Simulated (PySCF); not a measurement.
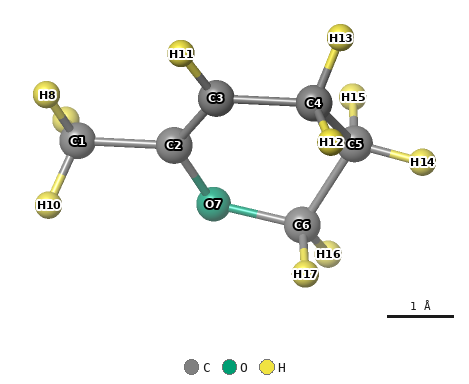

**Figure 1.** The structure (ball-and-stick view, seen at a tilt; atoms are numbered from 1 in the order of the input). Bond lengths as drawn: C–C 1.33 to 1.53 Å, C–H 1.08 to 1.10 Å and C–O 1.36 to 1.42 Å.

**C6H10O: NMR shielding calculation**

- system: C6H10O, SMILES CC1=CCCCO1
- method: GIAO wB97X/cc-pVDZ NMR shielding, non-relativistic, gas phase (PySCF 2.14.0)

The geometry comes from this level: GFN1-xTB. Figures and captions count atoms from 1; the log counts them from 0 in places.

**Input**
```
{"job": {"xc": "wB97X", "basis": "cc-pVDZ", "kind": "nmr", "pop": false}, "charge": 0, "multiplicity": 1}
C      2.499391    -0.207146    -0.024885
C      1.005463    -0.056744    -0.031426
C      0.360454     1.102308     0.081930
C     -1.144057     1.180363     0.131505
C     -1.712672    -0.199221     0.469726
C     -1.016499    -1.254786    -0.389126
O      0.385423    -1.265479    -0.163892
H      2.986149     0.762531     0.064208
H      2.801409    -0.838838     0.811927
H      2.825187    -0.691612    -0.946457
H      0.912403     2.028931     0.172010
H     -1.541013     1.524109    -0.831996
H     -1.453711     1.908017     0.888769
H     -2.789017    -0.232659     0.284325
H     -1.536277    -0.424060     1.525600
H     -1.375017    -2.259935    -0.140432
H     -1.214614    -1.063749    -1.455783
```

The first line tells a small driver script what to run in PySCF; the rest is the geometry in Å.

Run as:
```bash
OMP_NUM_THREADS=1 python <driver script> task.json out
```

**The program's output**
```
coarse grid: 13808 points
cycle   1  E = -309.7251580649  dE =  1.374e+00  |g| = 5.321e-01  |ddm| = 7.200e+00
cycle   2  E = -309.7408482870  dE = -1.569e-02  |g| = 5.123e-01  |ddm| = 1.401e+00
cycle   3  E = -309.7860073747  dE = -4.516e-02  |g| = 6.265e-02  |ddm| = 6.376e-01
cycle   4  E = -309.7867385526  dE = -7.312e-04  |g| = 2.785e-02  |ddm| = 1.267e-01
cycle   5  E = -309.7869277632  dE = -1.892e-04  |g| = 6.726e-03  |ddm| = 5.352e-02
cycle   6  E = -309.7869387904  dE = -1.103e-05  |g| = 1.608e-03  |ddm| = 1.266e-02
cycle   7  E = -309.7869395475  dE = -7.570e-07  |g| = 4.076e-04  |ddm| = 3.606e-03
final grid: 132176 points
cycle   8  E = -309.8038291080  dE = -9.371e-05  |g| = 3.950e-03  |ddm| = 8.404e-02
cycle   9  E = -309.8038325808  dE = -3.473e-06  |g| = 2.761e-03  |ddm| = 1.494e-02
cycle  10  E = -309.8038340970  dE = -1.516e-06  |g| = 6.056e-04  |ddm| = 4.861e-03
cycle  11  E = -309.8038341654  dE = -6.840e-08  |g| = 3.504e-04  |ddm| = 1.814e-03
cycle  12  E = -309.8038341915  dE = -2.609e-08  |g| = 3.696e-05  |ddm| = 5.228e-04
cycle  13  E = -309.8038341919  dE = -4.601e-10  |g| = 2.041e-05  |ddm| = 1.066e-04
```

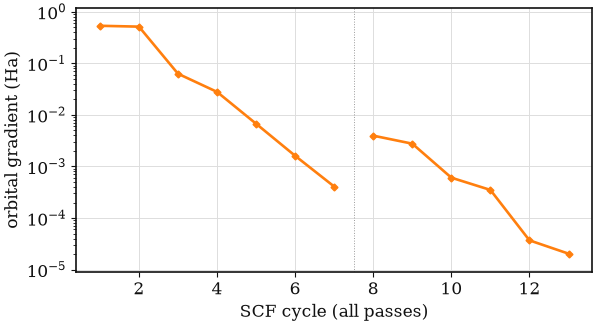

**Figure 2.** Convergence of the self-consistent field: orbital gradient against the SCF cycle. The dotted line marks the change from a coarse to the final integration grid. The first 7 cycles use a coarse grid, the final grid takes over at cycle 8, and the field converges after 13 cycles in all.

```
converged SCF energy = -309.8038341919

GIAO shielding tensors (ppm)
atom      isotropic    diamagn.    paramagn.     s11        s22        s33       span
  0 C      178.981     247.001     -68.021    158.481    175.894    202.567     44.086
  1 C       49.128     252.596    -203.468    -53.132     74.868    125.646    178.778
  2 C      106.016     257.493    -151.476     23.002    125.441    169.607    146.605
  3 C      177.953     246.879     -68.927    170.793    178.293    184.772     13.979
  4 C      176.204     247.629     -71.424    169.762    175.143    183.707     13.945
  5 C      136.813     245.469    -108.656    114.394    124.194    171.852     57.457
  6 O      242.001     395.822    -153.821    155.683    243.764    326.556    170.873
  7 H       30.348      29.654       0.694     26.308     29.554     35.182      8.874
  8 H       30.042      28.916       1.126     26.424     28.224     35.477      9.054
  9 H       30.147      28.786       1.361     26.373     28.292     35.776      9.403
 10 H       27.237      33.849      -6.612     24.086     27.831     29.796      5.710
 11 H       29.813      30.842      -1.029     25.821     27.463     36.156     10.335
 12 H       30.016      29.832       0.184     25.472     28.085     36.491     11.019
 13 H       30.366      29.246       1.120     26.223     28.211     36.665     10.442
 14 H       30.110      31.814      -1.704     26.434     27.946     35.951      9.517
 15 H       27.539      29.676      -2.137     23.019     27.161     32.438      9.420
 16 H       27.922      31.657      -3.734     23.173     27.167     33.427     10.254
```

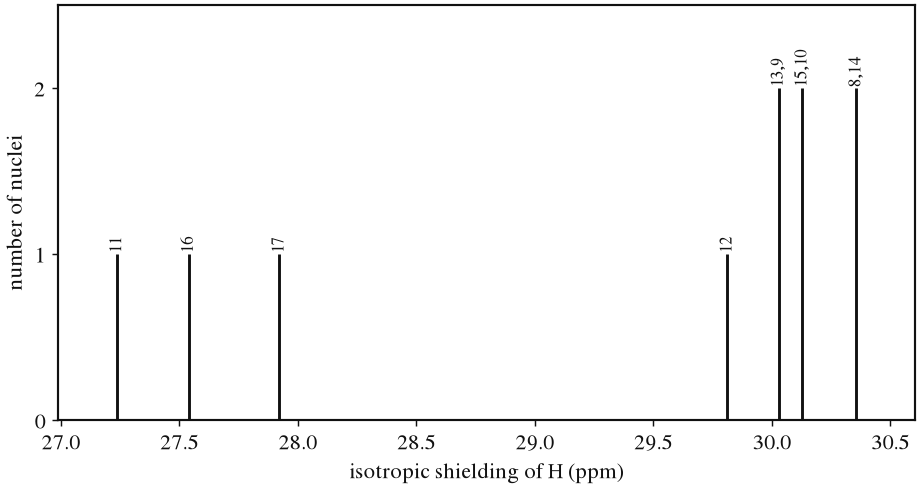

**Figure 3.** Isotropic shieldings of the hydrogen nuclei in this fixed geometry, labelled by atom number; shielding grows to the right, so chemical shift grows to the left. The least shielded is H11 (27.2 ppm), the most shielded H14 (30.4 ppm).

**Summary**

```json
{"quantity": "outcome", "value": "converged"}
{"quantity": "total energy", "value": "−309.803834 hartree"}
{"quantity": "HOMO", "value": "−8.25 eV"}
{"quantity": "LUMO", "value": "3.55 eV"}
{"quantity": "dipole moment", "value": "0.80 D"}
{"quantity": "isotropic shielding, C", "value": "49.1 to 179.0 ppm"}
{"quantity": "isotropic shielding, O", "value": "242.0 ppm"}
{"quantity": "isotropic shielding, H", "value": "27.2 to 30.4 ppm"}
{"quantity": "hardware", "value": "1 CPU thread, shared host"}
{"quantity": "wall time", "value": "20 s"}
{"quantity": "peak memory", "value": "0.9 GiB"}
```

Hardware used: one thread of Arm Neoverse V2. The machine was shared with other jobs.
